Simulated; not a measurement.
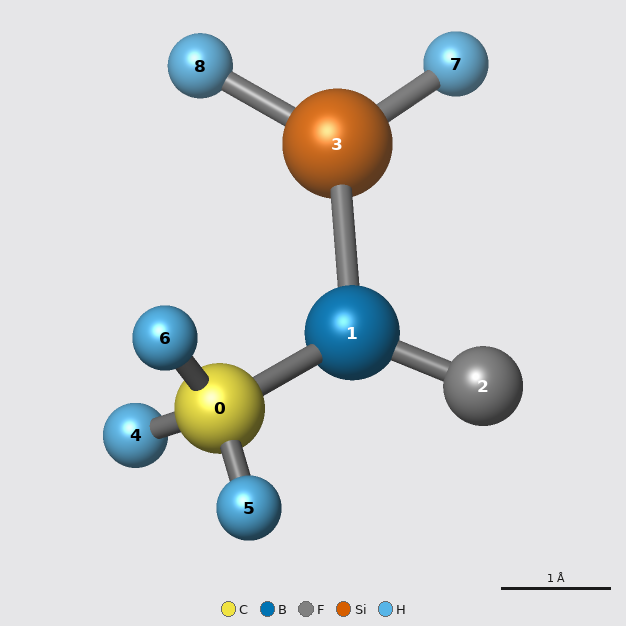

The picture shows the input geometry. Atoms are numbered from 0, in the order of the input.

The calculation was set up as follows.

```yaml
crystal:
  periodic: [false, false, false]
  atoms:
    - {symbol: C, position_ang: [0.346580, 1.191240, -0.676820]}
    - {symbol: B, position_ang: [0.525950, -0.304920, -0.287120]}
    - {symbol: F, position_ang: [1.496990, -1.038290, -0.756040]}
    - {symbol: Si, position_ang: [-0.717960, -1.283860, 0.985660]}
    - {symbol: H, position_ang: [0.378540, 1.847560, 0.195460]}
    - {symbol: H, position_ang: [1.105000, 1.537380, -1.375780]}
    - {symbol: H, position_ang: [-0.630020, 1.385740, -1.124800]}
    - {symbol: H, position_ang: [-0.636560, -2.689200, 1.403130]}
    - {symbol: H, position_ang: [-1.868530, -0.645650, 1.636320]}
basis:
  gaussian: {orbitals: def2-TZVP}
total_charge: 1
hamiltonian: {xc: pbe0, dispersion: d4}
relax: {f_tol: 0.005, max_steps: 200}
```

Command:

```sh
dft run in.yaml --threads 2 --pin off --events-out ev --progress --plain --max-ram 4352MiB
```

Output (its end):

```
993 factors; their error is unknown
mean field -12375.41179273 eV, -454.7879950275 hartree, gradient 4.6e-5 eV, S^2 0.000000; 1 other end points of the search recorded, 0 dependent functions left out
the calculation of the forces begins
reference -12375.41182495 eV, -454.7879962113 hartree; 19, 19 occupied and 141, 141 virtual orbitals, 993 factors
Total energy: -12375.52235059 eV, -454.7920579538 hartree
Atom 0 at     0.250799     1.094136    -0.818449 Å, force    -0.001047    -0.003860    -0.001026 eV/Å
Atom 1 at     0.699469    -0.165495    -0.066934 Å, force    -0.001751     0.003560     0.000229 eV/Å
Atom 2 at     1.911242    -0.634756     0.012288 Å, force     0.001580    -0.000735    -0.000250 eV/Å
Atom 3 at    -0.709065    -1.273465     1.007368 Å, force    -0.000612    -0.000992    -0.000413 eV/Å
Atom 4 at     0.304735     1.937451    -0.111967 Å, force     0.000491     0.000998     0.001510 eV/Å
Atom 5 at     0.936489     1.320976    -1.640390 Å, force     0.000773     0.000234    -0.000284 eV/Å
Atom 6 at    -0.774770     1.071662    -1.195871 Å, force     0.000141     0.000273     0.000003 eV/Å
Atom 7 at    -1.463295    -2.412335     0.434744 Å, force     0.000102     0.000108    -0.000175 eV/Å
Atom 8 at    -1.155614    -0.938174     2.379220 Å, force     0.000323     0.000414     0.000406 eV/Å
Dipole moment:    -0.787138    -0.249601     0.359444 e Å
```

Run time: the PBE0-D4/def2-TZVP relaxation behind this (9 atoms in its input) took 2.9 min on 2 threads of Arm Neoverse V2. The host was shared, so the time is rough. The program was a development build.
